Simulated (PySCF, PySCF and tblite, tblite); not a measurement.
# C5H9BrO: conformers and averaged spectra, part 2 of 2

PySCF and tblite. Atoms count from 0. Earlier steps stand in the parts before.

## 10. Couplings, conformer 2: B3LYP/pcSseg-1+pcJ-1

Job settings and geometry (Å):

```
{"job": {"xc": "B3LYP", "basis": {"default": "pcSseg-1", "H": "pcJ-1"}, "nuclei": ["H", "F", "P", "Si", "B"], "kind": "j"}, "charge": 0, "multiplicity": 1}
Br    -0.208545    -1.765181     1.824960
C      0.179474    -1.217410    -0.032876
C      1.349063    -0.246132    -0.057346
C      0.940286     1.125079     0.459345
O     -0.170498     1.626378    -0.238188
C     -1.303656     0.808394    -0.102094
C     -1.053593    -0.585275    -0.658772
H      0.435588    -2.166174    -0.521101
H      2.203596    -0.642906     0.511224
H      1.667729    -0.146383    -1.110200
H      1.756825     1.849024     0.322513
H      0.721623     1.063642     1.544592
H     -1.603885     0.735336     0.962714
H     -2.121388     1.301587    -0.647641
H     -1.937190    -1.227352    -0.524885
H     -0.863026    -0.503683    -1.743656
```

What it wrote:

```text
coarse grid: 60664 points
cycle   1  E = -2844.9895418851  dE = -4.053e-01  |g| = 9.309e-01  |ddm| = 3.212e+00
cycle   2  E = -2844.9060222278  dE =  8.352e-02  |g| = 9.901e-01  |ddm| = 1.503e+00
cycle   3  E = -2845.0565399875  dE = -1.505e-01  |g| = 3.005e-01  |ddm| = 1.233e+00
cycle   4  E = -2845.0712319182  dE = -1.469e-02  |g| = 5.267e-02  |ddm| = 2.410e-01
cycle   5  E = -2845.0716406704  dE = -4.088e-04  |g| = 1.869e-02  |ddm| = 4.658e-02
cycle   6  E = -2845.0717189821  dE = -7.831e-05  |g| = 2.791e-03  |ddm| = 1.798e-02
cycle   7  E = -2845.0717201189  dE = -1.137e-06  |g| = 1.673e-03  |ddm| = 4.270e-03
final grid: 128672 points
cycle   8  E = -2845.0716652384  dE =  1.159e-06  |g| = 2.773e-03  |ddm| = 4.235e-03
cycle   9  E = -2845.0716615511  dE =  3.687e-06  |g| = 4.716e-03  |ddm| = 6.842e-03
cycle  10  E = -2845.0716671849  dE = -5.634e-06  |g| = 1.875e-04  |ddm| = 4.392e-03
cycle  11  E = -2845.0716671918  dE = -6.936e-09  |g| = 1.542e-05  |ddm| = 1.729e-04
cycle  12  E = -2845.0716671919  dE = -3.638e-11  |g| = 8.397e-06  |ddm| = 2.090e-05
converged SCF energy = -2845.0716671919

Indirect spin-spin couplings (Hz)
  i      j    bonds     total        FC       PSO       DSO        SD
  7 H    8 H    3      3.742     3.318     0.169     0.255         -
  7 H    9 H    3      4.195     3.748    -0.160     0.606         -
  7 H   10 H    4      1.149     1.255     1.441    -1.547         -
  7 H   11 H    4     -1.011    -0.761     1.300    -1.551         -
  7 H   12 H    4     -1.012    -0.761     1.300    -1.551         -
  7 H   13 H    4      1.147     1.254     1.441    -1.548         -
  7 H   14 H    3      3.741     3.317     0.169     0.255         -
  7 H   15 H    3      4.194     3.748    -0.160     0.606         -
  8 H    9 H    2    -15.512   -15.851     1.800    -1.462         -
  8 H   10 H    3      2.002     1.827     0.235    -0.061         -
  8 H   11 H    3      2.611     2.201    -0.094     0.504         -
  8 H   12 H    5     -0.203    -0.027     0.893    -1.070         -
  8 H   13 H    5      0.519     0.775     1.551    -1.808         -
  8 H   14 H    4      2.105     2.400     1.488    -1.783         -
  8 H   15 H    4     -0.171    -0.093     1.264    -1.342         -
  9 H   10 H    3      5.526     5.407    -0.038     0.157         -
  9 H   11 H    3     12.776    12.951     2.135    -2.311         -
  9 H   14 H    4     -0.170    -0.092     1.264    -1.342         -
  9 H   15 H    4      0.599     0.242    -1.258     1.615         -
 10 H   11 H    2    -13.118   -13.302     1.630    -1.447         -
 10 H   12 H    4     -0.576    -0.435     1.393    -1.534         -
 10 H   13 H    4      0.169     0.391     1.719    -1.942         -
 10 H   14 H    5      0.519     0.775     1.551    -1.808         -
 11 H   12 H    4      0.733     0.068    -1.725     2.390         -
 11 H   13 H    4     -0.576    -0.435     1.393    -1.534         -
 11 H   14 H    5     -0.203    -0.026     0.893    -1.070         -
 12 H   13 H    2    -13.119   -13.304     1.630    -1.446         -
 12 H   14 H    3      2.612     2.202    -0.094     0.505         -
 12 H   15 H    3     12.771    12.947     2.135    -2.311         -
 13 H   14 H    3      2.002     1.827     0.234    -0.060         -
 13 H   15 H    3      5.524     5.405    -0.037     0.156         -
 14 H   15 H    2    -15.508   -15.847     1.801    -1.462         -
```

Run time: 45 s. Hardware: 1 thread of Arm Neoverse V1, shared host; peak memory 1 GiB.

Key values: HOMO -7.01 eV, LUMO -0.16 eV; dipole 1.47 D.

## 11. Averages: properties at PBE0/pcSseg-1

Job settings and geometry (Å):

```
{"job": {"study": "conf", "smiles": "BrC1CCOCC1", "search": {"seed": 8717, "n_embed": 90, "ff_keep": 14, "window": 4.0, "nmax": 5, "temps": [200, 250, 298.15, 350, 400], "t_ref": 298.15, "order": 0.002, "geom": true}, "level": {"nmr": {"xc": "PBE0", "basis": "pcSseg-1"}, "sp": {"xc": "PBE0", "basis": "def2-TZVP"}, "j": {"xc": "B3LYP", "basis": {"default": "pcSseg-1", "H": "pcJ-1"}, "nuclei": ["H", "F", "P", "Si", "B"], "top": 4}}, "kind": "conf"}, "charge": 0, "multiplicity": 1}
Br     0.468291    -2.933102     0.688123
C      0.095028    -1.013912     0.587389
C     -1.081807    -0.737332    -0.328681
C     -1.282957     0.771125    -0.443244
O     -0.122325     1.419658    -0.885524
C      0.959869     1.230062    -0.015903
C      1.320147    -0.245850     0.129197
H     -0.158959    -0.736986     1.622392
H     -0.871136    -1.152634    -1.327446
H     -1.996750    -1.219610     0.048268
H     -1.602332     1.182146     0.538477
H     -2.076170     0.999338    -1.170179
H      1.808415     1.794096    -0.430052
H      0.729904     1.659354     0.982850
H      1.651188    -0.636883    -0.846449
H      2.151998    -0.370525     0.839371
```

What it wrote:

```text
conformer  sym    E(xTB)   E(DFT)   G(298.15 K)  weight  dipole/D
    1     Cs      0.000    0.000    0.000   0.7206    1.633
    2     Cs      0.340    0.317    0.561   0.2794    1.561

mean shielding (ppm) by class
class atoms           200 K      250 K   298.15 K      350 K      400 K
  0 Br 0           2121.152    2125.54   2128.401   2130.592   2132.155
  1 C  1            126.451    126.375    126.326    126.288    126.261
  2 C  2,6          144.341    144.465    144.546    144.608    144.652
  3 C  3,5          116.442    116.636    116.762    116.859    116.928
  4 O  4            286.813     286.84    286.859    286.873    286.882
  5 H  7             27.444      27.42     27.404     27.392     27.383
  6 H  8,14          29.538     29.548     29.555     29.561     29.564
  7 H  9,15          29.521     29.515     29.511     29.508     29.505
  8 H  10,13         27.995     27.981     27.972     27.965      27.96
  9 H  11,12         27.378     27.377     27.376     27.375     27.375
```

Wall time 3.3 min (1 thread of Arm Neoverse V1, shared host). This counts the runs that the step sums up.

The search (ETKDG and KDG, MMFF94s, GFN2-xTB) embedded 90 structures, kept 5 distinct ones after the force field and 4 after xTB; 2 were carried on (window 4.0 kcal/mol at the search's own energies). Energies: PBE0/def2-TZVP with D3(BJ).

The conformers at 298 K:

| no. | group | mirror pair | ΔE xTB | ΔE DFT | ΔG | weight (%) | μ (D) | A, B, C (GHz) |
| --- | --- | --- | --- | --- | --- | --- | --- | --- |
| 1 | Cs | no | 0.00 | 0.00 | 0.00 | 72.1 | 1.63 | 4.68, 0.89, 0.78 |
| 2 | Cs | no | 0.34 | 0.32 | 0.56 | 27.9 | 1.56 | 3.34, 1.16, 1.07 |

Energies in kcal/mol. ΔG holds xTB vibrations and rotation, symmetry numbers and mirror pairs.

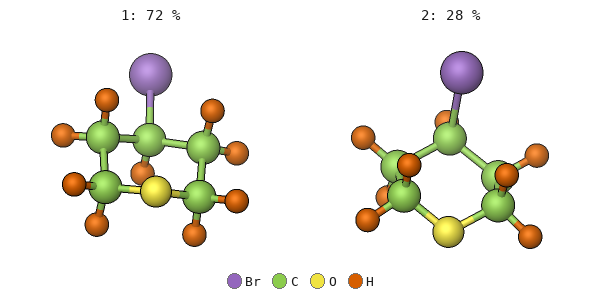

The conformers with their weights.

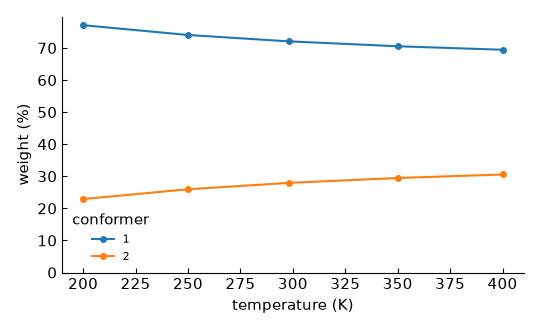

Weights against temperature.

Other ways of weighting, at the same temperature:

| scheme | 1 | 2 | mean μ (D) |
| --- | --- | --- | --- |
| DFT free energy | 72 | 28 | 1.61 |
| DFT energy, symmetry counted | 63 | 37 | 1.61 |
| DFT energy alone | 63 | 37 | 1.61 |
| xTB energy, symmetry counted | 64 | 36 | 1.61 |
| xTB free energy | 73 | 27 | 1.61 |
| lowest conformer only | 100 | 0 | 1.63 |
| equal weights | 50 | 50 | 1.60 |

Shifts against references run at the same level (⁷⁹Br HBr 2584, ¹H TMS 31.27, ¹⁷O H2O 334.6, ¹³C TMS 184.4 ppm of shielding), by class of atoms, at 298 K:

| atoms | environment | no. 1 | no. 2 | average |
| --- | --- | --- | --- | --- |
| C3, C5 | sp3 CH2 bonded to O | 69.4 | 63.1 | 67.6 |
| C1 | sp3 CH bonded to Br | 57.4 | 59.9 | 58.1 |
| C2, C6 | sp3 CH2 in a ring | 41.0 | 36.9 | 39.9 |
| H11, H12 | hydrogen on an sp3 CH2 bonded to O | 3.88 | 3.92 | 3.89 |
| H7 | hydrogen on an sp3 CH bonded to Br | 3.64 | 4.44 | 3.86 |
| H10, H13 | hydrogen on an sp3 CH2 bonded to O | 3.17 | 3.62 | 3.29 |
| H9, H15 | hydrogen on an sp3 CH2 in a ring | 1.70 | 1.90 | 1.76 |
| H8, H14 | hydrogen on an sp3 CH2 in a ring | 1.81 | 1.46 | 1.71 |
| Br0 | bromine bonded to C | 496 | 352 | 456 |
| O4 | ether oxygen | 48.0 | 47.0 | 47.7 |

Couplings (Hz, B3LYP/pcSseg-1+pcJ-1; one pair named for each class), from conformers that hold 100 % of the weight:

| pair | bonds | no. 1 | no. 2 | average |
| --- | --- | --- | --- | --- |
| H8–H9 | 2 | -14.0 | -15.5 | -14.4 |
| H10–H11 | 2 | -13.3 | -13.1 | -13.3 |
| H7–H8 | 3 | 13.3 | 3.7 | 10.7 |
| H8–H10 | 3 | 13.4 | 2.0 | 10.2 |
| H9–H11 | 3 | 2.1 | 12.8 | 5.1 |
| H7–H9 | 3 | 5.5 | 4.2 | 5.1 |
| H8–H11 | 3 | 5.7 | 2.6 | 4.8 |
| H9–H10 | 3 | 2.5 | 5.5 | 3.4 |
| H9–H15 | 4 | 2.0 | 0.6 | 1.6 |
| H8–H14 | 4 | 0.2 | 2.1 | 0.8 |
| H11–H12 | 4 | 0.8 | 0.7 | 0.8 |
| H10–H12 | 4 | -0.7 | -0.6 | -0.7 |
| H7–H11 | 4 | -0.4 | -1.0 | -0.6 |
| H7–H10 | 4 | 0.3 | 1.1 | 0.5 |

Effective distances for nuclear Overhauser effects, ⟨r⁻⁶⟩^(−1/6) over all pairs of two classes (Å): H8···H9 1.99; H10···H11 2.00; H7···H9 2.46; H8···H11 2.76; H9···H10 2.76; H7···H10 2.77; H7···H8 2.85; H9···H11 2.93.

## 12. Outcome

The summary covers parts 1 to 2.

```
                           quantity                                                value
                         conformers  2; the first in weight is no. 1 (Cs), 72 % at 298 K
            root-mean-square dipole                                               1.61 D
averaged ¹³C shifts (PBE0/pcSseg-1)                                 67.6, 58.1, 39.9 ppm
 averaged ¹H shifts (PBE0/pcSseg-1)                     3.89, 3.86, 3.29, 1.76, 1.71 ppm
```

What this shows: At 298 K conformer 1 holds 72 % of the ensemble (77 % at 200 K, 69 % at 400 K). Among conformers over 5 %, H7 differs by 0.80 ppm, while the average moves by 0.06 ppm from 200 to 400 K. Among vicinal couplings, H8–H10 differs most between the conformers listed (13.4 for no. 1, 2.0 for no. 2; average 10.2 Hz). Spin-orbit coupling is left out, which matters at and beside the heavy atoms.
